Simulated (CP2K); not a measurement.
# AM1 run of SnH2BrO2 (SMILES [OH][Sn]([OH])[Br])

What is the energy difference between two shapes of SnH2BrO2 at AM1? 

Program for the calculation: CP2K 2026.2.

1 further run of the same task is left out (set aside as unsound or not needed).

**1. Starting point**

The species is SnH2BrO2 (6 atoms), meant as a doublet with charge 0. As SMILES, `[OH][Sn]([OH])[Br]`. Geometry: a GFN2-xTB relaxation, a rough one for these elements and not checked as a minimum. This is one conformer, not always the lowest.

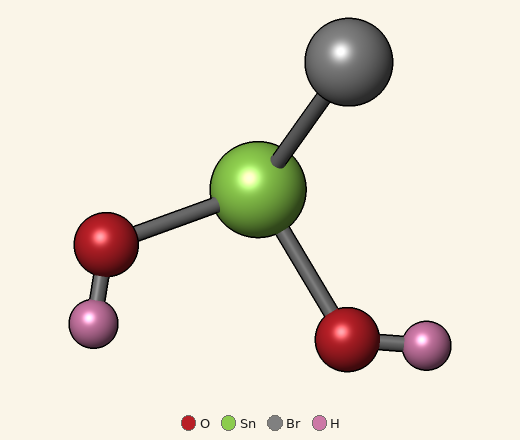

The structure, seen from a chosen angle (oxygen red, tin green, bromine grey, hydrogen pink).

**2. A single-point energy at AM1**

calc.inp

```
&FORCE_EVAL
  METHOD QS
  &DFT
    CHARGE 0
    MULTIPLICITY 2
    LSD T
    &QS
      METHOD AM1
      EPS_DEFAULT 1.0E-10
      &SE
        &COULOMB
          CUTOFF [angstrom] 50
          RC_RANGE [angstrom] 0
        &END COULOMB
        &EXCHANGE
          CUTOFF [angstrom] 50
          RC_RANGE [angstrom] 0
        &END EXCHANGE
      &END SE
    &END QS
    &POISSON
      PERIODIC NONE
      POISSON_SOLVER ANALYTIC
    &END POISSON
    &SCF
      SCF_GUESS ATOMIC
      EPS_SCF 1.0E-06
      MAX_SCF 80
      ADDED_MOS 4
      &DIAGONALIZATION
        ALGORITHM STANDARD
      &END DIAGONALIZATION
      &MIXING
        METHOD DIRECT_P_MIXING
        ALPHA 0.4
      &END MIXING
    &END SCF
    &PRINT
      &MOMENTS
        PERIODIC F
        REFERENCE COM
        MAX_MOMENT 1
      &END MOMENTS
      &MO ON
        ENERGIES T
        OCCUPATION_NUMBERS T
        NDIGITS 6
        &EACH
          QS_SCF 0
        &END EACH
        ADD_LAST NUMERIC
      &END MO
      &HIRSHFELD OFF
      &END HIRSHFELD
    &END PRINT
  &END DFT
  &SUBSYS
    &CELL
      ABC [angstrom] 19.6 19.6 18.9
      PERIODIC NONE
    &END CELL
    &COORD
      SCALED T
      O    0.52157474   0.56510510   0.45672116
      Sn   0.53185536   0.45935510   0.45350794
      O    0.57263546   0.44180816   0.55288995
      Br   0.40851403   0.40838163   0.45358571
      H    0.49624770   0.59161837   0.42337302
      H    0.59148597   0.48063163   0.57662698
    &END COORD
  &END SUBSYS
&END FORCE_EVAL

&GLOBAL
  PROJECT_NAME calc
  RUN_TYPE ENERGY
  PRINT_LEVEL MEDIUM
&END GLOBAL
```

Run with:

```bash
OMP_NUM_THREADS=1 cp2k.psmp -i calc.inp -o calc.out
```

The log of the run:

```text
CP2K| version string:                                       CP2K version 2026.2
 CP2K| Input file name                                                  calc.inp

 GLOBAL| Basis set file name                                           BASIS_SET
 GLOBAL| Potential file name                                           POTENTIAL
 GLOBAL| Coordinate file name                                      __STD_INPUT__
 GLOBAL| Method name                                                        CP2K
 GLOBAL| Project name                                                       calc
 GLOBAL| Run type                                                         ENERGY
 GLOBAL| FFT library                                                       FFTW3
 GLOBAL| Diagonalization library                                       ScaLAPACK
 GLOBAL| Global print level                                               MEDIUM
 GLOBAL| Total number of message passing processes                             1
 GLOBAL| Number of threads for this process                                    1
 GLOBAL| CPU model name                                                  UNKNOWN

 CELL| Volume [angstrom^3]:                                          7260.624000
 CELL| Vector a [angstrom]:      19.600     0.000     0.000   |a| =    19.600000
 CELL| Vector b [angstrom]:       0.000    19.600     0.000   |b| =    19.600000
 CELL| Vector c [angstrom]:       0.000     0.000    18.900   |c| =    18.900000
 CELL| Angle (b,c), alpha [degree]:                                    90.000000
 CELL| Angle (a,c), beta  [degree]:                                    90.000000
 CELL| Angle (a,b), gamma [degree]:                                    90.000000
 CELL| Numerically orthorhombic:                                             YES
 CELL| Periodicity                                                          NONE

 GENERATE|  Preliminary Number of Bonds generated:                             0
 GENERATE|  Achieved consistency in connectivity generation.

                                   2008 - 2015

 SEMIEMPIRICAL|                             Coulomb Integral cutoff/taper values
 SEMIEMPIRICAL| Cutoff [a.u.]                                             94.486
 SEMIEMPIRICAL| Taper  [a.u.]                                             94.486
 SEMIEMPIRICAL| Range  [a.u.]                                              0.000

 SEMIEMPIRICAL|                            Exchange Integral cutoff/taper values
 SEMIEMPIRICAL| Cutoff [a.u.]                                             94.486
 SEMIEMPIRICAL| Taper  [a.u.]                                             94.486
 SEMIEMPIRICAL| Range  [a.u.]                                              0.000

 ATOMIC KIND INFORMATION

  1. Atomic kind: O                                     Number of atoms:       2

     Orbital Basis Set                                             Oxygen_STO-6G

       Number of orbital shell sets:                                           2
       Number of orbital shells:                                               2
       Number of primitive Cartesian functions:                               12
       Number of Cartesian basis functions:                                    4
       Number of spherical basis functions:                                    4
       Norm type:                                                              2

     AE Potential information for                                         Oxygen
       Gaussian exponent of the core charge distribution:               3.753049
       Electronic configuration (s p d ...):                       2   4   0   0

  2. Atomic kind: Sn                                    Number of atoms:       1

     Orbital Basis Set                                                Tin_STO-6G

       Number of orbital shell sets:                                           2
       Number of orbital shells:                                               2
       Number of primitive Cartesian functions:                               12
       Number of Cartesian basis functions:                                    4
       Number of spherical basis functions:                                    4
       Norm type:                                                              2

     AE Potential information for                                            Tin
       Gaussian exponent of the core charge distribution:               1.005986
       Electronic configuration (s p d ...):                       2   2   0   0

  3. Atomic kind: Br                                    Number of atoms:       1

     Orbital Basis Set                                            Bromine_STO-6G

       Number of orbital shell sets:                                           2
       Number of orbital shells:                                               2
       Number of primitive Cartesian functions:                               12
       Number of Cartesian basis functions:                                    4
       Number of spherical basis functions:                                    4
       Norm type:                                                              2

     AE Potential information for                                        Bromine
       Gaussian exponent of the core charge distribution:               1.538935
       Electronic configuration (s p d ...):                       2   5   0   0

  4. Atomic kind: H                                     Number of atoms:       2

     Orbital Basis Set                                           Hydrogen_STO-6G

       Number of orbital shell sets:                                           1
       Number of orbital shells:                                               1
       Number of primitive Cartesian functions:                                6
       Number of Cartesian basis functions:                                    1
       Number of spherical basis functions:                                    1
       Norm type:                                                              2

     AE Potential information for                                       Hydrogen
       Gaussian exponent of the core charge distribution:              12.500000
       Electronic configuration (s p d ...):                       1   0   0   0

 MOLECULE KIND INFORMATION

 All atoms are their own molecule, skipping detailed information

 TOTAL NUMBERS AND MAXIMUM NUMBERS

  Total number of            - Atomic kinds:                                   4
                             - Atoms:                                          6
                             - Shell sets:                                    10
                             - Shells:                                        10
                             - Primitive Cartesian functions:                 60
                             - Cartesian basis functions:                     18
                             - Spherical basis functions:                     18

  Maximum angular momentum of the orbital basis functions:                     1

 MODULE QUICKSTEP: ATOMIC COORDINATES IN ANGSTROM

   Atom Kind Element         X             Y             Z       Z(eff)     Mass
      1    1 O     8     10.222865     11.076060      8.632030   6.0000  15.9994
      2    2 Sn   50     10.424365      9.003360      8.571300   4.0000 118.7100
      3    1 O     8     11.223655      8.659440     10.449620   6.0000  15.9994
      4    3 Br   35      8.006875      8.004280      8.572770   7.0000  79.9040
      5    4 H     1      9.726455     11.595720      8.001750   1.0000   1.0079
      6    4 H     1     11.593125      9.420380     10.898250   1.0000   1.0079

 SCF PARAMETERS         Density guess:                                    ATOMIC
                        --------------------------------------------------------
                        max_scf:                                              80
                        max_scf_history:                                       0
                        max_diis:                                              4
                        --------------------------------------------------------
                        eps_scf:                                        1.00E-06
                        eps_scf_history:                                0.00E+00
                        eps_diis:                                       1.00E-01
                        eps_eigval:                                     1.00E-05
                        --------------------------------------------------------
                        level_shift [a.u.]:                             0.000000
                        added MOs                                         4    4
                        --------------------------------------------------------
                        Mixing method:                           DIRECT_P_MIXING
                        --------------------------------------------------------
                        No outer SCF

 PW_GRID| Information for grid number                                          1
 PW_GRID| Cutoff [a.u.]                                                      1.0
 PW_GRID| spherical cutoff:                                                   NO
 PW_GRID|   Bounds   1             -9       8                Points:          18
 PW_GRID|   Bounds   2             -9       8                Points:          18
 PW_GRID|   Bounds   3             -9       8                Points:          18
 PW_GRID| Volume element (a.u.^3)   8.401         Volume (a.u.^3)     48997.1200
 PW_GRID| Grid span                                                    FULLSPACE

 POISSON| Solver                                                        ANALYTIC
 POISSON| Periodicity                                                       NONE

 Extrapolation method: initial_guess

 Spin 1

 Number of electrons:                                                         13
 Number of occupied orbitals:                                                 13
 Number of molecular orbitals:                                                17

 Spin 2

 Number of electrons:                                                         12
 Number of occupied orbitals:                                                 12
 Number of molecular orbitals:                                                16

 Number of orbital functions:                                                 18
 Number of independent orbital functions:                                     18

 SCF WAVEFUNCTION OPTIMIZATION

  Step     Update method      Time    Convergence         Total energy    Change
  ------------------------------------------------------------------------------
     1 P_Mix/Diag. 0.40E+00    0.0     0.47283445       -36.8049488839 -3.68E+01
     2 P_Mix/Diag. 0.40E+00    0.0     0.26351514       -38.1236393465 -1.32E+00
     3 P_Mix/Diag. 0.40E+00    0.0     0.14595867       -39.0326906255 -9.09E-01
     4 P_Mix/Diag. 0.40E+00    0.0     0.09048934       -39.6309197231 -5.98E-01
     5 DIIS/Diag.  0.81E-02    0.0     0.16470648       -40.0132354440 -3.82E-01
     6 P_Mix/Diag. 0.40E+00    0.0     0.00797088       -40.6370076587 -6.24E-01
     7 DIIS/Diag.  0.84E-03    0.0     0.00798243       -40.6371273691 -1.20E-04
     8 DIIS/Diag.  0.18E-02    0.0     0.00365195       -40.6374181747 -2.91E-04
     9 DIIS/Diag.  0.20E-02    0.0     0.00110858       -40.6373675605  5.06E-05
    10 DIIS/Diag.  0.22E-02    0.0     0.00232222       -40.6373544213  1.31E-05
    11 DIIS/Diag.  0.21E-02    0.0     0.02584607       -40.6373995169 -4.51E-05
    12 DIIS/Diag.  0.59E-03    0.0     0.00616723       -40.6376490324 -2.50E-04
    13 DIIS/Diag.  0.24E-03    0.0     0.00398510       -40.6376674682 -1.84E-05
    14 DIIS/Diag.  0.76E-04    0.0     0.00090948       -40.6376726663 -5.20E-06
    15 DIIS/Diag.  0.29E-04    0.0     0.00040412       -40.6376731604 -4.94E-07
    16 DIIS/Diag.  0.18E-04    0.0     0.00013415       -40.6376732681 -1.08E-07
    17 DIIS/Diag.  0.11E-04    0.0     0.00014024       -40.6376732898 -2.17E-08
    18 DIIS/Diag.  0.32E-05    0.0     0.00002836       -40.6376733015 -1.17E-08
    19 DIIS/Diag.  0.22E-05    0.0     0.00001538       -40.6376733025 -9.98E-10
    20 DIIS/Diag.  0.11E-05    0.0     0.00001212       -40.6376733029 -3.57E-10
    21 DIIS/Diag.  0.69E-06    0.0     0.00000486       -40.6376733030 -1.23E-10
    22 DIIS/Diag.  0.52E-06    0.0     0.00000328       -40.6376733030 -2.12E-11
    23 DIIS/Diag.  0.39E-06    0.0     0.00000140       -40.6376733031 -9.36E-12
    24 DIIS/Diag.  0.33E-06    0.0     0.00000421       -40.6376733031 -1.64E-12
    25 DIIS/Diag.  0.17E-06    0.0     0.00000319       -40.6376733031 -5.93E-12
    26 DIIS/Diag.  0.28E-06    0.0     0.00000117       -40.6376733031  3.02E-12
    27 DIIS/Diag.  0.24E-06    0.0     0.00000073       -40.6376733031 -1.68E-12

  *** SCF run converged in    27 steps ***

  Core-core repulsion energy [eV]:                           1174.38019421077820
  Core Hamiltonian energy [eV]:                             -1874.60727483412097
  Two-electron integral energy [eV]:                         -811.16049332695229
  Electronic energy [eV]:                                   -2280.18752149759712

  Total energy [eV]:                                        -1105.80732728681892

  Atomic reference energy [eV]:                              1101.96945885319042
  Heat of formation [kcal/mol]:                               -88.50335559833236

 MO| ALPHA EIGENVALUES AND OCCUPATION NUMBERS
 MO|
 MO|  Index      Eigenvalue [a.u.]        Eigenvalue [eV]             Occupation
 MO|      1              -1.288770             -35.069221               1.000000
 MO|      2              -1.283443             -34.924265               1.000000
 MO|      3              -1.105480             -30.081631               1.000000
 MO|      4              -0.647657             -17.623633               1.000000
 MO|      5              -0.629231             -17.122255               1.000000
 MO|      6              -0.547897             -14.909046               1.000000
 MO|      7              -0.492303             -13.396247               1.000000
 MO|      8              -0.477465             -12.992491               1.000000
 MO|      9              -0.455241             -12.387736               1.000000
 MO|     10              -0.443445             -12.066756               1.000000
 MO|     11              -0.403058             -10.967774               1.000000
 MO|     12              -0.400965             -10.910816               1.000000
 MO|     13              -0.376872             -10.255219               1.000000
 MO|     14              -0.029804              -0.811014               0.000000
 MO|     15               0.003259               0.088686               0.000000
 MO|     16               0.006935               0.188698               0.000000
 MO|     17               0.214812               5.845318               0.000000
 MO| Sum:                                                              13.000000
 MO| E(Fermi):           -0.376872 a.u.        -10.255219 eV
 MO| Band gap:            0.347068 a.u.          9.444205 eV

 MO| BETA EIGENVALUES AND OCCUPATION NUMBERS
 MO|
 MO|  Index      Eigenvalue [a.u.]        Eigenvalue [eV]             Occupation
 MO|      1              -1.268914             -34.528897               1.000000
 MO|      2              -1.265014             -34.422775               1.000000
 MO|      3              -1.081808             -29.437495               1.000000
 MO|      4              -0.637735             -17.353662               1.000000
 MO|      5              -0.623134             -16.956334               1.000000
 MO|      6              -0.518335             -14.104599               1.000000
 MO|      7              -0.462622             -12.588594               1.000000
 MO|      8              -0.451798             -12.294062               1.000000
 MO|      9              -0.433975             -11.809063               1.000000
 MO|     10              -0.415849             -11.315816               1.000000
 MO|     11              -0.393803             -10.715918               1.000000
 MO|     12              -0.390613             -10.629133               1.000000
 MO|     13              -0.110637              -3.010598               0.000000
 MO|     14              -0.007442              -0.202518               0.000000
 MO|     15               0.027528               0.749078               0.000000
 MO|     16               0.036549               0.994536               0.000000
 MO| Sum:                                                              12.000000
 MO| E(Fermi):           -0.390613 a.u.        -10.629133 eV
 MO| Band gap:            0.279976 a.u.          7.618535 eV

 POPULATION ANALYSIS

 # Atom  Element  Kind  Atomic population (alpha,beta)   Net charge  Spin moment
      1     O        1           3.390940     3.241677    -0.632617     0.149263
      3     O        1           3.367945     3.206679    -0.574624     0.161266
      2     Sn       2           1.666831     1.252957     1.080212     0.413873
      4     Br       3           3.800027     3.513211    -0.313238     0.286816
      5     H        4           0.385241     0.392574     0.222185    -0.007333
      6     H        4           0.389018     0.392901     0.218081    -0.003884
 # Total charge and spin        13.000000    12.000000     0.000000

 SE_DIPOLE| Dipole type                                             non-periodic
 SE_DIPOLE| Moment [a.u.]          -1.02127221      -0.32040466       1.18226323
 SE_DIPOLE| Moment [Debye]         -2.59581479      -0.81438733       3.00501310
 SE_DIPOLE| Derivative [a.u.]       0.00000000       0.00000000       0.00000000

 ENERGY| Total FORCE_EVAL ( QS ) energy [hartree]            -40.637673303057184

 MEMORY| Estimated peak process memory [MiB]                                 138

 -------------------------------------------------------------------------------
 ----                             MULTIGRID INFO                            ----
 -------------------------------------------------------------------------------
 total grid count     :          1806              cutoff [a.u.]            1.00

 -------------------------------------------------------------------------------
 -                                                                             -
 -                                T I M I N G                                  -
 -                                                                             -
 -------------------------------------------------------------------------------
 SUBROUTINE                       CALLS  ASD         SELF TIME        TOTAL TIME
                                MAXIMUM       AVERAGE  MAXIMUM  AVERAGE  MAXIMUM
 CP2K                                 1  1.0    0.004    0.004    0.096    0.096
 qs_energies                          1  2.0    0.000    0.000    0.085    0.085
 scf_env_do_scf                       1  3.0    0.000    0.000    0.083    0.083
 scf_env_do_scf_inner_loop           27  4.0    0.002    0.002    0.083    0.083
 qs_scf_new_mos                      27  5.0    0.000    0.000    0.061    0.061
 calculate_dm_sparse                 54  6.0    0.000    0.000    0.041    0.041
 cp_dbcsr_plus_fm_fm_t               54  7.0    0.001    0.001    0.041    0.041
 dbcsr_multiply_generic              54  8.0    0.002    0.002    0.031    0.031
 qs_ks_update_qs_env                 27  5.0    0.000    0.000    0.017    0.017
 make_m2s                           108  9.0    0.001    0.001    0.016    0.016
 rebuild_ks_matrix                   27  6.0    0.000    0.000    0.016    0.016
 build_se_fock_matrix                27  7.0    0.000    0.000    0.016    0.016
 build_fock_matrix_coulomb           27  8.0    0.002    0.002    0.013    0.013
 dbcsr_finalize                     937 10.3    0.003    0.003    0.010    0.010
 dbcsr_complete_redistribute        162  8.3    0.004    0.004    0.009    0.009
 -------------------------------------------------------------------------------

 -------------------------------------------------------------------------------
```

Run time: 0.49 s. Hardware: 1 thread of Arm Neoverse N1, shared host; peak memory 0.14 GiB.

(Continued in part 2 of 2.)
